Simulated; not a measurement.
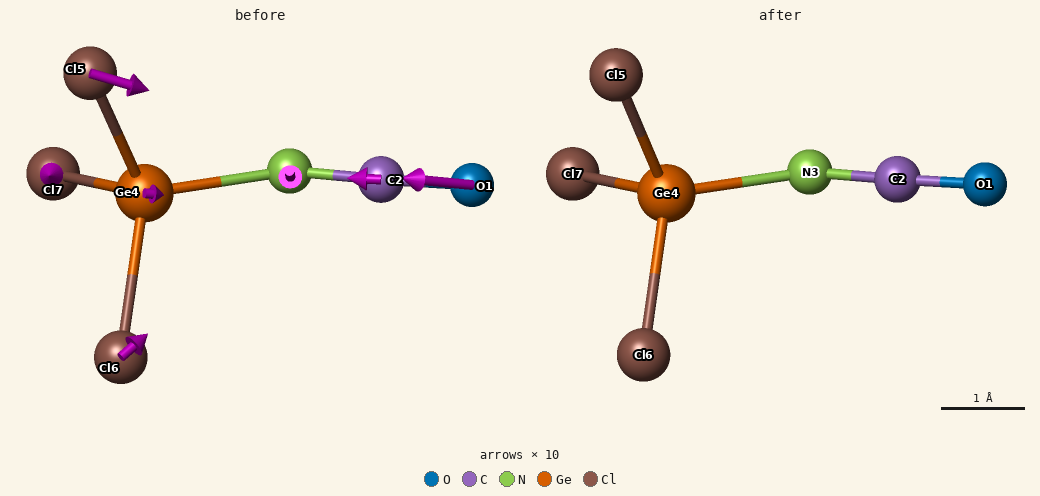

The structure of GeCNOCl3 before (left) and after (right) a relaxation, at one scale. The purple arrows give the displacements, magnified 10 times.

The picture is a ball-and-stick view, seen at a tilt.

The start comes from PBE-D4/def2-SVP.

Computed with RKS PBE0-D4/def2-TZVP. Settings: force threshold 0.005 eV/Å; at most 150 steps.

What changed between the two?

Answer. The largest move after the best rigid fit is that of O1, 0.10 Å. Largest moves by element: O 0.10 Å, Cl 0.08 Å, N 0.06 Å, C 0.04 Å, Ge 0.03 Å. Some distances before and after: Ge4–Cl5 2.148 → 2.118 Å, Ge4–Cl7 2.139 → 2.109 Å, O1–C2 1.177 → 1.158 Å, C2–N3 1.223 → 1.207 Å. Among the angles between lasting bonds that change: C2–N3–Ge4 140.2° → 136.0°. The energy falls by 1.58 kcal/mol in 5 geometry steps. Largest force component: 1.4 eV/Å at the start, 0.0039 eV/Å at the end. The run took 52 s on 4 threads of Arm Neoverse V2, on a shared host.
